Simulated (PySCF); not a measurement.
# C4H13FOSSi2: what the fields show

```yaml
atoms:
  - { symbol: C, position_ang: [3.1359, 0.1329, -1.0244] }
  - { symbol: Si, position_ang: [1.6184, -0.1348, 0.0812] }
  - { symbol: C, position_ang: [1.9261, 0.2050, 1.9190] }
  - { symbol: O, position_ang: [1.0495, -1.6580, 0.0303] }
  - { symbol: S, position_ang: [0.1064, 1.2651, -0.6701] }
  - { symbol: Si, position_ang: [-1.6779, 0.0907, -0.5859] }
  - { symbol: C, position_ang: [-3.0708, 1.0411, -1.4311] }
  - { symbol: C, position_ang: [-2.0794, -0.5842, 1.1361] }
  - { symbol: F, position_ang: [-1.3981, -1.2431, -1.4986] }
  - { symbol: H, position_ang: [3.9546, -0.5094, -0.7155] }
  - { symbol: H, position_ang: [2.9142, -0.0854, -2.0654] }
  - { symbol: H, position_ang: [3.4795, 1.1606, -0.9749] }
  - { symbol: H, position_ang: [1.0260, 0.0582, 2.5080] }
  - { symbol: H, position_ang: [2.2615, 1.2251, 2.0735] }
  - { symbol: H, position_ang: [2.6890, -0.4615, 2.3064] }
  - { symbol: H, position_ang: [0.6047, -2.0116, -0.7381] }
  - { symbol: H, position_ang: [-3.2944, 1.9624, -0.9049] }
  - { symbol: H, position_ang: [-3.9765, 0.4444, -1.4672] }
  - { symbol: H, position_ang: [-2.7986, 1.3013, -2.4491] }
  - { symbol: H, position_ang: [-2.2094, 0.2168, 1.8567] }
  - { symbol: H, position_ang: [-2.9932, -1.1706, 1.1220] }
  - { symbol: H, position_ang: [-1.2778, -1.2258, 1.4911] }
```

Geometry: GFN2-xTB.

Theory: CAM-B3LYP/6-31G*, SCF density, gas phase, non-relativistic in PySCF 2.14.0.

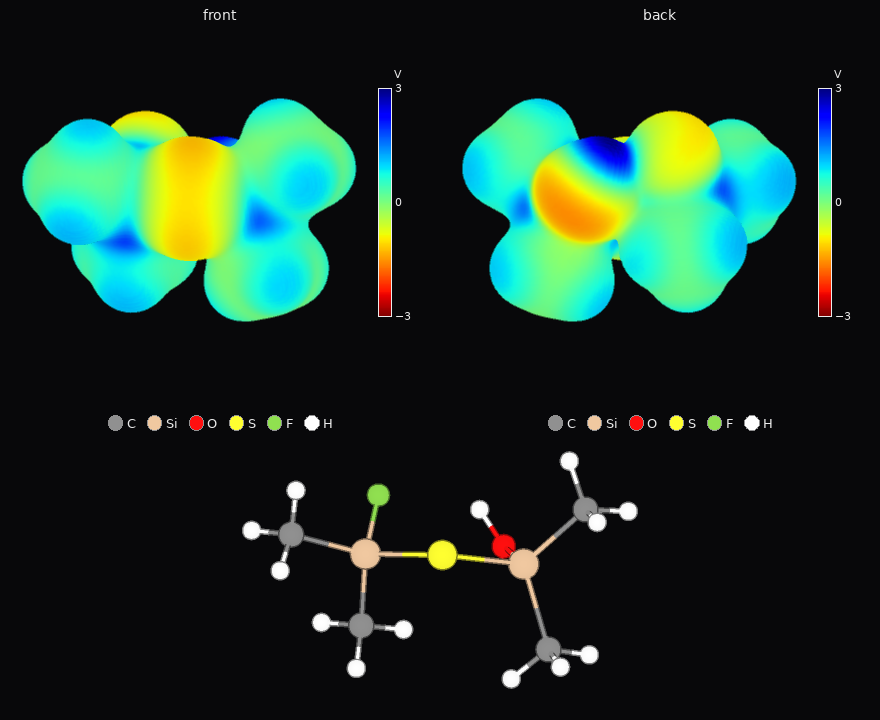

Figure 1. The electrostatic potential painted on the density surface at 0.004 e/bohr³, seen from the front and from behind; the colour scale runs from red (negative) to blue (positive). The bare structure is drawn below in the same view.

**Describe the electrostatic potential map.**

The most negative region (about −1.5 V) lies over O4, the most positive (about +2.8 V) over H16. O4 is a likely acceptor of a hydrogen bond.

**How polar is the molecule by this calculation?**

Its dipole moment is 0.80 D.

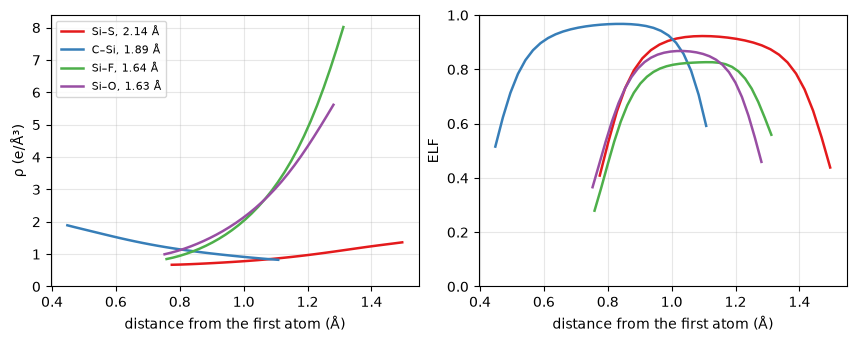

Figure 2. Electron density and ELF along straight lines between neighbouring atoms. The curves leave out the atomic cores.

**Compare the contacts.**

Si–S (2.14 Å): ρ at the midpoint is about 0.84 e/Å³; the ELF peaks at about 0.90 between the atoms (a covalent bond).
C–Si (1.89 Å): ρ at the midpoint is about 0.97 e/Å³; the ELF peaks at about 0.95 between the atoms: a covalent bond.
Si–F (1.64 Å): ρ at the midpoint is about 1 e/Å³; the ELF peaks at about 0.85 in the valence shell of F, 0.5 Å from its nucleus, and is about 0.55 at the midpoint.
Si–O (1.63 Å): ρ is about 1.2 e/Å³ halfway; the ELF peaks at about 0.85 between the atoms (a short, strongly polar bond).

The CAM-B3LYP/6-31G* NMR shielding run behind this (22 atoms in its input) needed 47 s of wall time on one thread of Arm Neoverse V2, with a peak memory of 0.87 GiB. The host was shared with other jobs.
